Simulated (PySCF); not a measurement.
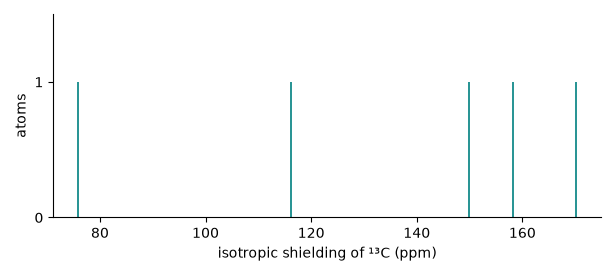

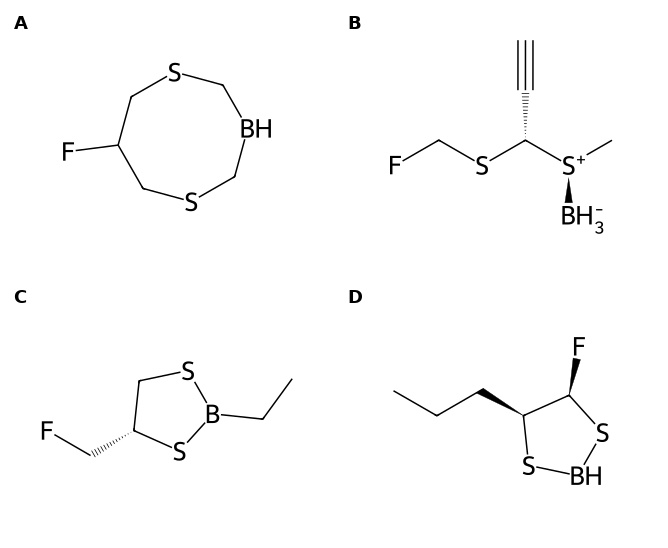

The sticks are computed shieldings of one of the molecules, for one fixed geometry (GFN2-xTB) with near-equal lines merged to their mean. Low shielding means a high chemical shift. Method: GIAO PBE0/pcSseg-1 NMR shielding, non-relativistic, gas phase (PySCF 2.14.0).

### Which molecule gives this pattern?

D, `CCC[C@@H]1SBS[C@@H]1F`. Its 5 C atoms give lines at 75.9, 116.1, 149.9, 158.2, 170.2 ppm.

The geometry is semi-empirical. Around B such bond lengths and angles can be off by a tenth of an ångström or more and by several degrees, and values that hang on the shape move with them.

Cost: 4 timed runs behind this (PBE0/pcSseg-1 NMR shielding; inputs of 19 atoms) took 44 to 51 s of wall time each, on one thread of Arm Neoverse V2. The hosts were shared, so the times are rough.
